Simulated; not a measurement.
**Run report: LuScAs₂, Wannier-function calculation**

The run: Wannier-function calculation of LuScAs₂ (P4/mmm, 4 atoms in the cell). Method and program: maximally localised Wannier functions of PBE bands, plane waves, PAW, no spin polarisation.

The structure was built on a prototype by a generator; it need not be a known phase. The geometry comes from this level: r2SCAN. It belongs to a series of runs on one base structure; here: metal d and anion p, disentangled.

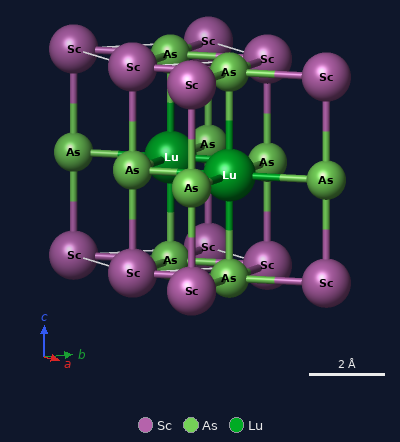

Figure 1. The structure as given in the input (ball-and-stick view of the cell of the calculation, repeated 2 × 1 × 1, seen slightly off an axis). An atom can appear more than once, as a periodic image. Near neighbours in the periodic cell (some may lie outside the picture): Sc has 6 As at 2.79 Å; As has 4 Lu at 2.79 Å and 2 Sc at 2.79 Å; Lu has 6 As at 2.79 Å; As has 2 Lu at 2.79 Å and 4 Sc at 2.79 Å.

### Summary

```json
{"quantity": "outcome", "value": "converged"}
{"quantity": "space group (tolerance 0.01 Å)", "value": "P4/mmm (123)"}
{"quantity": "electrons treated", "value": "66"}
{"quantity": "free energy", "value": "−26586.0825 eV"}
{"quantity": "total spread of the Wannier functions", "value": "40.048 Å²"}
{"quantity": "Fermi energy", "value": "12.113 eV"}
{"quantity": "band gap", "value": "none (metallic)"}
{"quantity": "hardware", "value": "4 threads of Intel Xeon (Granite Rapids), 16 GiB of memory available, shared host"}
{"quantity": "wall time", "value": "5.2 s (CPU time 18 s)"}
{"quantity": "peak memory", "value": "0.56 GiB"}
```

### Input file
```yaml
crystal:
  lattice:
    - [3.9468993676, 0.0, 0.0]
    - [0.0, 3.9468993676, 0.0]
    - [0.0, 0.0, 5.5797534933]
  atoms:
    - { symbol: Sc, position: [0.0, 0.0, 0.0] }
    - { symbol: As, position: [0.0, 0.0, 0.5] }
    - { symbol: Lu, position: [0.5, 0.5, 0.5] }
    - { symbol: As, position: [0.5, 0.5, 0.0] }
kpoints:
  mp_grid: { grid: [6, 6, 4] }
  band_path:
    path:
      - [[0.0, 0.0, 0.0], [-2.823577354612e-52, 0.5, 0.0], [0.5, 0.5, 0.0], [0.0, 0.0, 0.0], [0.0, 0.0, 0.5], [-2.823577354612e-52, 0.5, 0.5], [0.5, 0.5, 0.5], [0.0, 0.0, 0.5]]
      - [[-2.823577354612e-52, 0.5, 0.0], [-2.823577354612e-52, 0.5, 0.5]]
      - [[0.5, 0.5, 0.0], [0.5, 0.5, 0.5]]
    npoints: 10
hamiltonian:
  xc: pbe
scf:
  occupations: { method: fermi_dirac, width: 0.02 }
  n_extra_bands: 16
output:
  forces: false
  stress: false
  eigenvalues: true
  wannier:
    kmesh: [4, 4, 4]
    projections:
      - { species: Sc, l: d, shell: 3 }
      - { species: Lu, l: d, shell: 5 }
      - { species: As, l: p, shell: 4 }
    minimise: true
    write_hr: true
    conv_tol: 1.0e-08
    max_iter: 3000
    disentanglement: { window: [3.05, 22.05], frozen_window: [8.05, 14.05] }
```

### File wannier.win
```
! dft wannier90 interface
! projections by site (counted from 0) and shell: 0 3D, 2 5D, 1 4P, 3 4P
! states of the run's bands (counted from 1): 1-49
num_bands = 49
num_wann  = 16
num_iter  = 2000
conv_tol = 1e-8
conv_window = 5
dis_win_min = 3.05
dis_win_max = 22.05
dis_froz_min = 8.05
dis_froz_max = 14.05
dis_num_iter = 10000
guiding_centres = true
write_hr = true

begin unit_cell_cart
Ang
             3.9468993676                      0.0                      0.0
                      0.0             3.9468993676                      0.0
                      0.0                      0.0             5.5797534933
end unit_cell_cart

begin atoms_frac
Sc                       0.0                      0.0                      0.0
As                       0.0                      0.0                      0.5
Lu                       0.5                      0.5                      0.5
As                       0.5                      0.5                      0.0
end atoms_frac

mp_grid = 4 4 4
```

Launch command:
```bash
dft run input.yaml --threads 4 --pin off --max-ram 3686MiB --backend cpu --events-out ev --progress --plain --runs-dir out
```

### Log
```
Lu: projections on atomic orbitals take those of the free atom [Kr 4d10] 4f14 5s2 5p6 5d1 6s2, of charge +0.00 (hamiltonian.pseudopotentials.projection_atoms); the dataset's partial waves leave at most 5.1e-5 of an orbital's norm unspanned inside its sphere
scf.n_extra_bands = 16 over 33 filled bands (N_el = 66.0): the run solves 49 bands
Engine: dft, x86_64-unknown-linux-gnu
Pseudopotentials: kind: paw
Pseudopotential: Sc, paw, valence charge 11, recommended cutoff 420 eV (normal), Sc.paw
Pseudopotential: As, paw, valence charge 15, recommended cutoff 420 eV (normal), As.paw
Pseudopotential: Lu, paw, valence charge 25, recommended cutoff 420 eV (normal), Lu.paw
Functional definition: PBE
  parameter kappa = 0.804
  parameter beta = 0.06672455060314922
  exchange = pbe_x(kappa = kappa, mu = beta*pi^2/3)
  correlation = pbe_c(beta = beta)
Crystal: 4 atoms, lattice volume = 86.921 Å³
Basis set: ecut = 420 eV, 1715 PW (Γ)
Bands: 49, of which v1, the nominal top of the filled ones, is band 33 counted from 1 (32 counted from 0)
Symmetry: 16 space group operations
Space group: P4/mmm (ITA 123), of the structure as read, at distance tolerance 4.4e-5 Å
k-points: 30 of 144
Non-local potential: Sc, projectors of the file, l = 0: 3, l = 1: 2, l = 2: 3, l = 3: 1
Non-local potential: As, projectors of the file, l = 0: 2, l = 1: 2, l = 2: 3, l = 3: 1
Non-local potential: Lu, projectors of the file, l = 0: 3, l = 1: 2, l = 2: 2, l = 3: 3
PAW form: soft (Blöchl's): semilocal exchange-correlation on the pseudo side does not see the compensation charge
PAW one-centre angular grid: Sc, 590 points (default); XC on 64 Gauss nodes
PAW one-centre angular grid: As, 590 points (default); XC on 64 Gauss nodes
PAW one-centre angular grid: Lu, 590 points (default); XC on 64 Gauss nodes
Initial density: superposition of atomic densities (neutral atoms: chi_scale 0, normalization atom), corrected by the library's trained network
Initial wavefunctions: pseudopotential atomic-orbital guess
Functional: x = pbe(κ = 0.804, μ = 0.2195149727645171), c = pbe(β = 0.06672455060314922)
SCF iter   1: F=—  HF=-26586.084234 eV  |F-HF|=—  |Δ(HF+E_count)|=         —  Δρ=8.95e-4  dr2=1.38e-3  ethr=1.77e-3  ⟨swp⟩=5.5  Hψ=6419  notcnv=0  defer=43
preconditioner: auto → Resta (q_TF=auto, 2.606 Å⁻¹)  ε∞=6.0  [insulator: Δε(μ)=0.113 eV  Ē_g=9.771 eV  σ=0.020 eV  W_gap=0.60  n_scr=28 (ndim 8)  ℏωp=21.8 eV  f_vac=0.000  D(μ)=0.95/eV (n_scr^D=2)  ε∞_Penn≈6.0]
SCF iter   2: F=—  HF=-26586.082540 eV  |F-HF|=—  |Δ(HF+E_count)|=   1.69e-3  Δρ=5.02e-4  dr2=4.80e-4  ethr=2.09e-6  ⟨swp⟩=3.2  Hψ=3541  notcnv=0  defer=214
SCF iter   3: F=—  HF=-26586.082606 eV  |F-HF|=—  |Δ(HF+E_count)|=   6.56e-5  Δρ=3.11e-4  dr2=1.05e-4  ethr=7.27e-7  ⟨swp⟩=2.1  Hψ=1872  notcnv=0  defer=214
SCF iter   4: F=—  HF=-26586.082506 eV  |F-HF|=—  |Δ(HF+E_count)|=   9.95e-5  Δρ=8.68e-5  dr2=4.25e-6  ethr=1.60e-7  ⟨swp⟩=3.0  Hψ=2569  notcnv=0  defer=214
SCF iter   5: F=—  HF=-26586.082504 eV  |F-HF|=—  |Δ(HF+E_count)|=   2.00e-6  Δρ=4.09e-5  dr2=1.27e-6  ethr=6.44e-9  ⟨swp⟩=2.0  Hψ=2170  notcnv=0  defer=214
SCF iter   6: F=-26586.082504 eV  HF=-26586.082504 eV  |F-HF|=3.05e-8  |Δ(HF+E_count)|=   5.88e-8  Δρ=1.06e-5  dr2=5.59e-8  ethr=1.52e-10  ⟨swp⟩=9.5  Hψ=8941  notcnv=0
SCF 1 converged in 6 iterations: F = -26586.082504 eV  dr2 = 5.59e-8
  greatest PAW one-centre occupation: 0.999 electrons in one spin orbital (limit 2), on the As atom at site 3 (counted from 0), in its partial waves of l = 2
NSCF: frozen V_eff on 93 k-points
NSCF: frozen V_eff on 22 k-points
the Wannier pass solved 22 of the 64 points of its mesh, and has the states at the others by symmetry: states obtained by the crystal's operations at points that were solved too leave a residual of 5.61e-13 eV (read by the count's bands and the next), within 6.67e-6 eV
NSCF: frozen V_eff on 22 k-points
the Wannier pass solved 22 of the 64 points of its mesh, and has the states at the others by symmetry: states obtained by the crystal's operations at points that were solved too leave a residual of 3.71e-13 eV (read by the count's bands and the next), within 6.67e-6 eV
SCF converged after 6 iterations
Free energy (F): -26586.082504 eV
Harris-Foulkes:  -26586.082504 eV  (|F-HF|=3.05e-8)
Internal energy: -26586.081335 eV  (E = F + TS)
E sigma→0 (E₀):  -26586.081920 eV
Entropy (-TS):   -0.001169 eV (-0.292 meV/atom)
Fermi energy:    12.112631 eV
--- Per-component energies (eV) ---
  E_band       = -557.296151
  E_kinetic    = 890.775098
  E_local      = -11106.555524  (includes V_loc(G=0)·N_el)
  E_nonlocal   = -684.940068
  E_hartree    = 5096.473853
  E_xc         = -484.889671
  E_vxc        = -551.313851  (∫ρ·V_xc dr)
  E_paw        = -11999.255665  (= ΣΔE_a)
  E_vpaw       = 701.795926  (= ΣTr[D̂ρ^β])
  E_aug_tail   = 0.000058  (compensation charges beyond the density's cutoff)
  E_ewald      = -8297.689417
  E_smearing   = -0.001169  (= −TS)
  E_closure    = -0.000000  (closes the sum)
  Σ components = -26586.082504   (vs F -26586.082504, Δ=0.00e0)
--- Band table (eV; the first three rows and the last of 30) ---
  k-point 0: bands = ["-43.5757", "-37.5346", "-22.3349", "-22.3298", "-22.3218", "-22.3142", "-22.3142", "-22.3037", "-22.2978", "-22.2853", "-22.2853", "-22.2804", "-16.1563", "-16.1373", "-16.1373", "-14.3127", "-14.2691", "-14.2691", "0.6794", "2.0987", "7.5949", "7.5949", "7.6083", "7.6385", "7.6482", "7.6482", "7.6533", "8.8145", "11.3797", "11.3797", "11.7657", "13.0477", "13.0477", "13.0486", "13.4076", "13.4076", "13.5015", "13.7698", "13.9208", "15.5230", "15.6995", "16.2345", "16.2345", "16.4084", "17.5013", "20.8098", "21.7232", "23.9336", "25.2771"]
  k-point 1: bands = ["-43.5757", "-37.5346", "-22.3349", "-22.3309", "-22.3218", "-22.3142", "-22.3142", "-22.3046", "-22.2978", "-22.2854", "-22.2854", "-22.2804", "-16.1552", "-16.1371", "-16.1371", "-14.3134", "-14.2690", "-14.2690", "0.9168", "1.9677", "7.5945", "7.5945", "7.6084", "7.6378", "7.6514", "7.6514", "7.6531", "8.7293", "11.0308", "11.4044", "11.4044", "11.9621", "12.2156", "12.2156", "13.1722", "13.8123", "14.4059", "14.4059", "14.8965", "15.4536", "16.4352", "16.5127", "16.5127", "17.3911", "18.5995", "20.6829", "22.6010", "23.1070", "23.9138"]
  k-point 2: bands = ["-43.5756", "-37.5345", "-22.3349", "-22.3320", "-22.3218", "-22.3142", "-22.3142", "-22.3054", "-22.2979", "-22.2854", "-22.2854", "-22.2804", "-16.1542", "-16.1369", "-16.1369", "-14.3140", "-14.2689", "-14.2689", "1.3549", "1.6292", "7.5940", "7.5940", "7.6013", "7.6370", "7.6529", "7.6547", "7.6547", "9.1419", "9.4635", "11.5335", "11.5335", "11.7170", "11.7170", "12.4224", "12.5886", "13.8582", "14.9794", "14.9794", "15.3062", "15.3810", "16.3381", "16.8673", "16.8673", "19.5984", "20.2092", "20.6280", "21.7067", "22.4715", "22.6749"]
  k-point 29: bands = ["-43.5725", "-37.5312", "-22.3347", "-22.3315", "-22.3192", "-22.3146", "-22.3146", "-22.3048", "-22.2974", "-22.2858", "-22.2858", "-22.2776", "-16.1666", "-16.1666", "-16.1483", "-14.3395", "-14.3395", "-14.2996", "2.1993", "2.4538", "7.6014", "7.6232", "7.6232", "7.6482", "7.6482", "7.6571", "7.6698", "9.2258", "9.2258", "9.5554", "9.6011", "9.6011", "9.8650", "14.3243", "14.3243", "14.8098", "14.9428", "15.2313", "15.5072", "15.5072", "15.9068", "17.6703", "17.9589", "20.3314", "20.8376", "20.9329", "20.9329", "22.0216", "22.6226"]
Wannier search: line search 1 of at most 3000: gauge-dependent spread (as the search counts it) 3.9320584 Å², largest recent change 8.9e-1 Å² and fall left 2.5e-3 Å² against conv_tol 1.0e-8 Å², 0 stops escaped
```

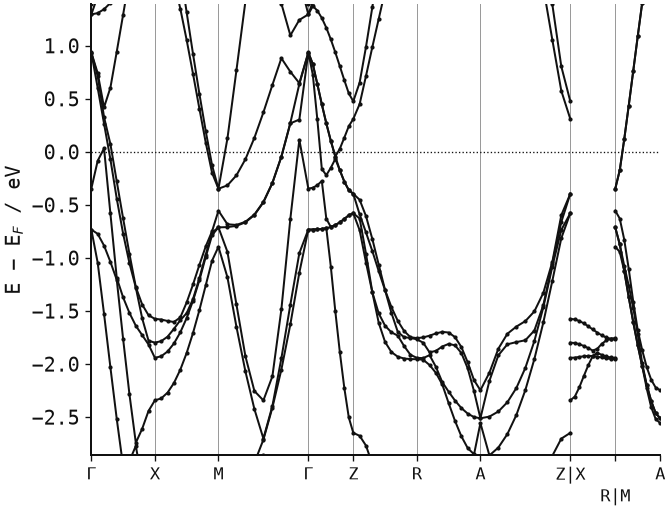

Figure 2. Band structure along Γ–X–M–Γ–Z–R–A–Z|X–R|M–A, with energies from the Fermi level. Bands cross the Fermi level: a metal at this level of theory.
